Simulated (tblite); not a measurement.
# C2H3BrF2 (2-bromo-1,1-difluoroethane): levels of theory compared

Aim: a comparison of 4 runs (GFN2-xTB, GFN1-xTB, IPEA1-xTB) of C2H3BrF2 (2-bromo-1,1-difluoroethane). 

Program for the calculation: tblite 0.8.0.

3 further runs of the same task are left out: 3 set aside as unsound or not needed.

## 1. The system as given

The species is C2H3BrF2 (8 atoms), meant as a singlet with charge 0. As SMILES, `FC(F)CBr`. The shape is that of a PBE0-D4/def2-TZVP optimisation. This is one conformer, not always the lowest.

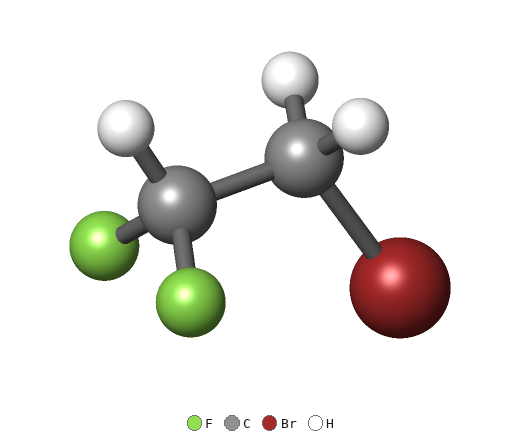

Viewed from a chosen angle; fluorine green, carbon grey, bromine red, hydrogen white.

## 2. A calculation of the kind “dissociation” at GFN2-xTB (run 1)

script.py

```python
import json
import numpy as np
from tblite.interface import Calculator
from tblite.interface import symbols_to_numbers

geometry = """
F     -1.362400     0.778100     0.793500
C     -0.078300     0.369500     0.694100
F      0.136900    -0.560000     1.651000
C      0.216600    -0.178100    -0.676000
Br    -0.883200    -1.697100    -1.123500
H      0.568100     1.230600     0.907600
H      0.032200     0.591500    -1.423000
H      1.255100    -0.499900    -0.723500
"""
lines = [l.split() for l in geometry.strip().splitlines()]
symbols = [l[0] for l in lines]
numbers = np.array(symbols_to_numbers(symbols))
positions = np.array([l[1:4] for l in lines], float) / 0.52917721

def run(atoms, charge, uhf):
    xtb = Calculator("GFN2-xTB", numbers[atoms], positions[atoms], charge=charge, uhf=uhf)
    xtb.set("verbosity", 0)
    xtb.add("spin-polarization", 1.0)
    return xtb.singlepoint()

res = run(list(range(len(numbers))), 0, 0)
a, b = [0, 1, 3, 4, 5, 6, 7], [2]  # atoms on either side of the bond
channels = [[0, 1, 0, 1], [1, 0, -1, 0], [-1, 0, 1, 0]]  # charge and unpaired electrons of a, then of b
print(f"whole molecule: E = {res.get('energy'):.8f} Eh")
print("fragment a:", " ".join(symbols[i] for i in a), "  fragment b:", " ".join(symbols[i] for i in b))
de = []
for qa, na, qb, nb in channels:
    ea, eb = run(a, qa, na).get("energy"), run(b, qb, nb).get("energy")
    de.append(float(ea + eb - res.get("energy")))
    print(f"a({qa:+d}, {na}) + b({qb:+d}, {nb}): E(a) = {ea:.6f}, E(b) = {eb:.6f} Eh, snapping energy {de[-1] * 627.5095:.3f} kcal/mol")
out = {k: np.asarray(res.get(k)).tolist() for k in ("energy", "gradient", "charges", "dipole", "orbital-energies", "orbital-occupations")}
out.update(symbols=symbols, positions=(positions * 0.529177210903).tolist(), snap=de)
json.dump(out, open("results.json", "w"))
```

The run is started by

```sh
$ python script.py
```

Output:

```text
whole molecule: E = -19.35029167 Eh
fragment a: F C C Br H H H   fragment b: F
a(+0, 1) + b(+0, 1): E(a) = -14.535383, E(b) = -4.634302 Eh, snapping energy 113.332 kcal/mol
a(+1, 0) + b(-1, 0): E(a) = -14.013795, E(b) = -4.909636 Eh, snapping energy 267.859 kcal/mol
a(-1, 0) + b(+1, 0): E(a) = -14.750000, E(b) = -3.708371 Eh, snapping energy 559.689 kcal/mol
```

Run time: 0.5 s. Hardware: 1 thread of Intel Xeon at 2.50GHz (Skylake/Cascade Lake), shared host; peak memory 0.069 GiB.

## 3. A calculation of the kind “dissociation” at GFN1-xTB (run 2)

molecule.sdf

```

     RDKit          3D

  8  7  0  0  0  0  0  0  0  0999 V2000
   -1.3624    0.7781    0.7935 F   0  0  0  0  0  0  0  0  0  0  0  0
   -0.0783    0.3695    0.6941 C   0  0  0  0  0  0  0  0  0  0  0  0
    0.1369   -0.5600    1.6510 F   0  0  0  0  0  0  0  0  0  0  0  0
    0.2166   -0.1781   -0.6760 C   0  0  0  0  0  0  0  0  0  0  0  0
   -0.8832   -1.6971   -1.1235 Br  0  0  0  0  0  0  0  0  0  0  0  0
    0.5681    1.2306    0.9076 H   0  0  0  0  0  0  0  0  0  0  0  0
    0.0322    0.5915   -1.4230 H   0  0  0  0  0  0  0  0  0  0  0  0
    1.2551   -0.4999   -0.7235 H   0  0  0  0  0  0  0  0  0  0  0  0
  2  1  1  0
  3  2  1  0
  4  2  1  0
  5  4  1  0
  6  2  1  0
  7  4  1  0
  8  4  1  0
M  END
$$$$
```

xtb_job.py

```python
import json
import numpy as np
from tblite.interface import Calculator
from rdkit import Chem

mol = Chem.MolFromMolFile("molecule.sdf", removeHs=False, sanitize=False)
symbols = [a.GetSymbol() for a in mol.GetAtoms()]
numbers = np.array([a.GetAtomicNum() for a in mol.GetAtoms()])
positions = mol.GetConformer().GetPositions() / 0.529177210903

def run(atoms, charge, uhf):
    tb = Calculator("GFN1-xTB", numbers[atoms], positions[atoms], charge=charge, uhf=uhf)
    tb.set("verbosity", 0)
    tb.add("spin-polarization", 1.0)
    return tb.singlepoint()

result = run(list(range(len(numbers))), 0, 0)
a, b = [0, 1, 3, 4, 5, 6, 7], [2]  # atoms on either side of the bond
channels = [[0, 1, 0, 1], [1, 0, -1, 0], [-1, 0, 1, 0]]  # charge and unpaired electrons of a, then of b
print(f"whole molecule: E = {result.get('energy'):.8f} Eh")
print("fragment a:", " ".join(symbols[i] for i in a), "  fragment b:", " ".join(symbols[i] for i in b))
de = []
for qa, na, qb, nb in channels:
    ea, eb = run(a, qa, na).get("energy"), run(b, qb, nb).get("energy")
    de.append(float(ea + eb - result.get("energy")))
    print(f"a({qa:+d}, {na}) + b({qb:+d}, {nb}): E(a) = {ea:.6f}, E(b) = {eb:.6f} Eh, snapping energy {de[-1] * 2625.4996:.3f} kJ/mol")
out = {k: np.asarray(result.get(k)).tolist() for k in ("energy", "gradient", "charges", "dipole", "orbital-energies", "orbital-occupations")}
out.update(symbols=symbols, positions=(positions * 0.529177210903).tolist(), snap=de)
json.dump(out, open("results.json", "w"))
```

The run is started by

```sh
$ python xtb_job.py
```

Output:

```text
whole molecule: E = -20.01065339 Eh
fragment a: F C C Br H H H   fragment b: F
a(+0, 1) + b(+0, 1): E(a) = -14.781243, E(b) = -5.011907 Eh, snapping energy 571.055 kJ/mol
a(+1, 0) + b(-1, 0): E(a) = -14.239656, E(b) = -5.322297 Eh, snapping energy 1178.063 kJ/mol
a(-1, 0) + b(+1, 0): E(a) = -14.988654, E(b) = -3.948610 Eh, snapping energy 2818.184 kJ/mol
```

Run time: 1.1 s. Hardware: 1 thread of Intel Xeon at 2.50GHz (Skylake/Cascade Lake), shared host; peak memory 0.069 GiB.

## 4. A calculation of the kind “dissociation” at IPEA1-xTB (run 3)

molecule.xyz

```xyz
8
start geometry
F     -1.362400     0.778100     0.793500
C     -0.078300     0.369500     0.694100
F      0.136900    -0.560000     1.651000
C      0.216600    -0.178100    -0.676000
Br    -0.883200    -1.697100    -1.123500
H      0.568100     1.230600     0.907600
H      0.032200     0.591500    -1.423000
H      1.255100    -0.499900    -0.723500
```

script.py

```python
import json
import numpy as np
from tblite.interface import Calculator
from tblite.interface import symbols_to_numbers

symbols = list(map(str, np.loadtxt("molecule.xyz", skiprows=2, usecols=0, dtype=str, ndmin=1)))
numbers = np.array(symbols_to_numbers(symbols))
positions = np.loadtxt("molecule.xyz", skiprows=2, usecols=(1, 2, 3), ndmin=2) / 0.529177210903

def run(atoms, charge, uhf):
    tb = Calculator("IPEA1-xTB", numbers[atoms], positions[atoms], charge=charge, uhf=uhf)
    tb.set("verbosity", 0)
    return tb.singlepoint()

res = run(list(range(len(numbers))), 0, 0)
a, b = [0, 1, 2, 3, 4, 6, 7], [5]  # atoms on either side of the bond
channels = [[0, 1, 0, 1], [1, 0, -1, 0]]  # charge and unpaired electrons of a, then of b
print(f"whole molecule: E = {res.get('energy'):.8f} Eh")
print("fragment a:", " ".join(symbols[i] for i in a), "  fragment b:", " ".join(symbols[i] for i in b))
de = []
for qa, na, qb, nb in channels:
    ea, eb = run(a, qa, na).get("energy"), run(b, qb, nb).get("energy")
    de.append(float(ea + eb - res.get("energy")))
    print(f"a({qa:+d}, {na}) + b({qb:+d}, {nb}): E(a) = {ea:.6f}, E(b) = {eb:.6f} Eh, snapping energy {de[-1] * 27.211386:.3f} eV")
out = {k: np.asarray(res.get(k)).tolist() for k in ("energy", "gradient", "charges", "dipole", "orbital-energies", "orbital-occupations")}
out.update(symbols=symbols, positions=(positions * 0.529177210903).tolist(), snap=de)
json.dump(out, open("results.json", "w"))
```

The run is started by

```sh
$ python script.py
```

Output:

```text
whole molecule: E = -21.23843347 Eh
fragment a: F C F C Br H H   fragment b: H
a(+0, 1) + b(+0, 1): E(a) = -20.557690, E(b) = -0.386674 Eh, snapping energy 8.002 eV
a(+1, 0) + b(-1, 0): E(a) = -20.039762, E(b) = -0.620929 Eh, snapping energy 15.721 eV
```

Run time: 0.52 s. Hardware: 1 thread of Intel Xeon at 2.50GHz (Skylake/Cascade Lake), shared host; peak memory 0.069 GiB.

## 5. A calculation of the kind “dissociation” at IPEA1-xTB (GBSA water) (run 4)

xtb_job.py

```python
import json
import numpy as np
from tblite.interface import Calculator

symbols = ["F", "C", "F", "C", "Br", "H", "H", "H"]
numbers = np.array([9, 6, 9, 6, 35, 1, 1, 1])
positions = np.array([  # bohr
    [-2.574563, 1.470396, 1.499498],
    [-0.147966, 0.698254, 1.311659],
    [0.258704, -1.058247, 3.119938],
    [0.409315, -0.336560, -1.277455],
    [-1.669006, -3.207054, -2.123107],
    [1.073553, 2.325497, 1.715115],
    [0.060849, 1.117773, -2.689080],
    [2.371795, -0.944674, -1.367217],
])

def run(atoms, charge, uhf):
    calc = Calculator("IPEA1-xTB", numbers[atoms], positions[atoms], charge=charge, uhf=uhf)
    calc.set("verbosity", 0)
    calc.add("spin-polarization", 1.0)
    calc.add("gbsa-solvation", "water")
    return calc.singlepoint()

result = run(list(range(len(numbers))), 0, 0)
a, b = [1, 2, 3, 4, 5, 6, 7], [0]  # atoms on either side of the bond
channels = [[0, 1, 0, 1], [1, 0, -1, 0], [-1, 0, 1, 0]]  # charge and unpaired electrons of a, then of b
print(f"whole molecule: E = {result.get('energy'):.8f} Eh")
print("fragment a:", " ".join(symbols[i] for i in a), "  fragment b:", " ".join(symbols[i] for i in b))
de = []
for qa, na, qb, nb in channels:
    ea, eb = run(a, qa, na).get("energy"), run(b, qb, nb).get("energy")
    de.append(float(ea + eb - result.get("energy")))
    print(f"a({qa:+d}, {na}) + b({qb:+d}, {nb}): E(a) = {ea:.6f}, E(b) = {eb:.6f} Eh, snapping energy {de[-1] * 627.5095:.3f} kcal/mol")
out = {k: np.asarray(result.get(k)).tolist() for k in ("energy", "gradient", "charges", "dipole", "orbital-energies", "orbital-occupations")}
out.update(symbols=symbols, positions=(positions * 0.529177210903).tolist(), snap=de)
json.dump(out, open("results.json", "w"))
```

The run is started by

```sh
$ python xtb_job.py
```

Output:

```text
whole molecule: E = -21.24088439 Eh
fragment a: C F C Br H H H   fragment b: F
a(+0, 1) + b(+0, 1): E(a) = -15.709116, E(b) = -5.241163 Eh, snapping energy 182.357 kcal/mol
a(+1, 0) + b(-1, 0): E(a) = -15.301047, E(b) = -5.779398 Eh, snapping energy 100.677 kcal/mol
a(-1, 0) + b(+1, 0): E(a) = -16.024028, E(b) = -4.367932 Eh, snapping energy 532.708 kcal/mol
```

Wall time 0.65 s (1 thread of Intel Xeon at 2.50GHz (Skylake/Cascade Lake), shared host); peak memory 0.069 GiB.

## 6. Overview of the runs

```
run                   level  spin polarization  energy (Eh)  dipole moment (D)  HOMO energy (eV)  LUMO energy (eV)  wall time
  1                GFN2-xTB                  1   -19.350292               4.95            -11.62             -6.52      0.5 s
  2                GFN1-xTB                  1   -20.010653               3.66            -12.18             -7.07      1.1 s
  3               IPEA1-xTB                  –   -21.238433               4.56            -11.95             -6.61     0.52 s
  4  IPEA1-xTB (GBSA water)                  1   -21.240884               4.85            -11.84             -6.53     0.65 s
```

## 7. Outcome

| quantity | value |
| --- | --- |
| run 4: total energy | -21.24088 Eh |
| run 4: dipole moment | 4.85 D |
| run 4: HOMO energy | -11.84 eV |
| run 4: LUMO energy | -6.53 eV |
| run 4: HOMO–LUMO gap | 5.31 eV |
| run 4: largest force on an atom | 1.030 eV/Å |

The dipole moment (its size) runs from 3.66 D (GFN1-xTB) to 4.95 D (GFN2-xTB). The HOMO–LUMO gap runs from 5.09 eV (GFN2-xTB) to 5.34 eV (IPEA1-xTB). Force-field and semi-empirical energies have zeros of their own, so their totals don't compare. All runs together took 2.7 s, the longest 1.1 s.
